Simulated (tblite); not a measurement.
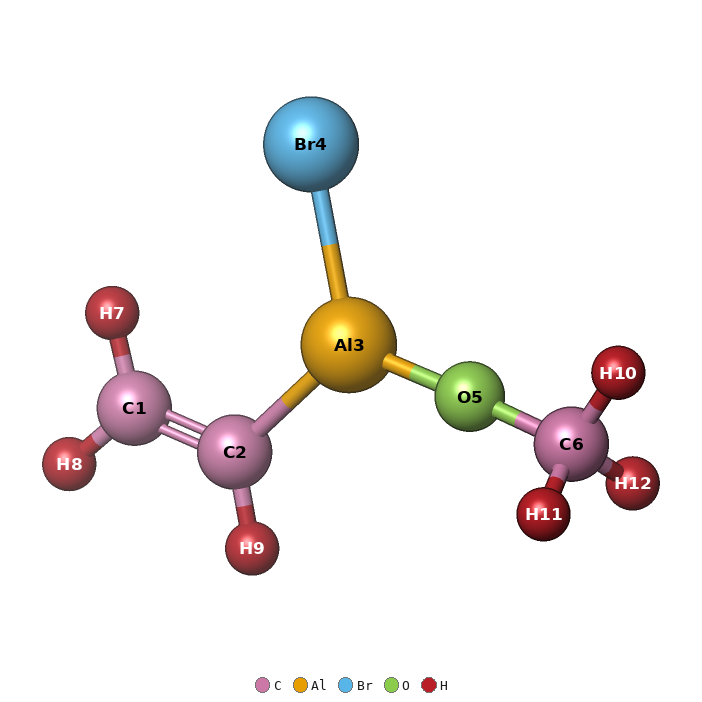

Numbered structure. Computed geometry: GFN2-xTB optimisation. A GFN2-xTB frequency run at this geometry shows a minimum.

Question: Describe the coordination of atom 5.

Answer: O5 has 2 neighbours (Al3 at 1.64, C6 at 1.40 Å); the arrangement is linear.

Question: How are the neighbours of atom 1 arranged?

Answer: C1 has 3 neighbours (C2 at 1.33, H7 at 1.08, H8 at 1.08 Å); the arrangement is trigonal planar.

Question: Describe the coordination of atom 3.

Answer: Al3 has 3 neighbours (C2 at 1.97, Br4 at 2.26, O5 at 1.64 Å); the arrangement is trigonal planar.

Question: Describe the coordination of atom 6.

Answer: C6 has 4 neighbours (O5 at 1.40, H10 at 1.09, H11 at 1.09, H12 at 1.09 Å); the arrangement is tetrahedral.

Question: What is the dihedral angle C1–C2–Al3–Br4?

Answer: 3° in size, that is syn (eclipsed).

Timing: the GFN2-xTB harmonic vibrations run behind this (12 atoms in its input) took 0.57 s (wall time) on one thread of Arm Neoverse N1, with a peak memory of 0.18 GiB. The host was shared with other jobs, which can slow a run.
